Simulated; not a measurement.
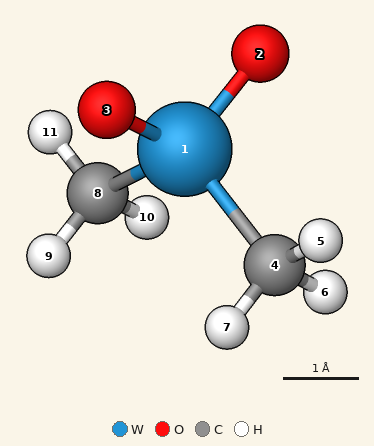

*The structure as given in the input (ball-and-stick view, seen at a tilt; atoms are numbered from 1 in the order of the input). Sticks mark near contacts.*

Bond lengths as drawn: C–H 1.10 Å, C–W 2.11 Å and O–W 1.70 Å.

Run report: C2H6O2W, single-point calculation

The run: single-point calculation of C2H6O2W, multiplicity 2. Method and program: UKS wB97X/def2-TZVP.

The geometry comes from this level: PBE0-D4/def2-SVP.

## Input file
```yaml
crystal:
  periodic: [false, false, false]
  atoms:
    - {symbol: W, position_ang: [0.645946, 0.001903, 0.448241]}
    - {symbol: O, position_ang: [0.655036, -0.003174, 2.150669]}
    - {symbol: O, position_ang: [2.243835, 0.012853, -0.139200]}
    - {symbol: C, position_ang: [-0.316990, 1.757298, -0.209227]}
    - {symbol: H, position_ang: [0.179467, 2.669007, 0.160436]}
    - {symbol: H, position_ang: [-1.359749, 1.764503, 0.155036]}
    - {symbol: H, position_ang: [-0.316079, 1.791053, -1.313014]}
    - {symbol: C, position_ang: [-0.299580, -1.759376, -0.218589]}
    - {symbol: H, position_ang: [-0.325421, -1.768774, -1.322912]}
    - {symbol: H, position_ang: [-1.332317, -1.797543, 0.170696]}
    - {symbol: H, position_ang: [0.225852, -2.667759, 0.117864]}
basis:
  gaussian: {orbitals: def2-TZVP}
magnetization: {spin_polarized: true, initial_magnetization: 1}
hamiltonian: {xc: {name: wB97X}}
scf: {lower_state_search: full}
output: {forces: true}
```

Hardware: 4 threads of Intel Xeon, 63 GiB of memory available, shared host.

Launch command:
```bash
dft run in.yaml --threads 4 --pin off --events-out ev --progress --plain --max-ram 3916MiB
```

## What the program printed
```
Error: a molecule whose nuclei and cores have a total charge of 48 cannot have a net charge of 0 together with 1 unpaired electrons
```

## What the run reported

| quantity | value |
| --- | --- |
| outcome | refused by the program |

## What went wrong

A setting was made wrong on purpose: the charge and multiplicity don't fit the number of electrons. The program refused the input: “a molecule whose nuclei and cores have a total charge of 48 cannot have a net charge of 0 together with 1 unpaired electrons”

Run time: the run behind this (11 atoms in its input) lasted 0.05 s of wall time on 4 threads of Intel Xeon 6975P-C. The machine was shared with other jobs. The program was a development build.
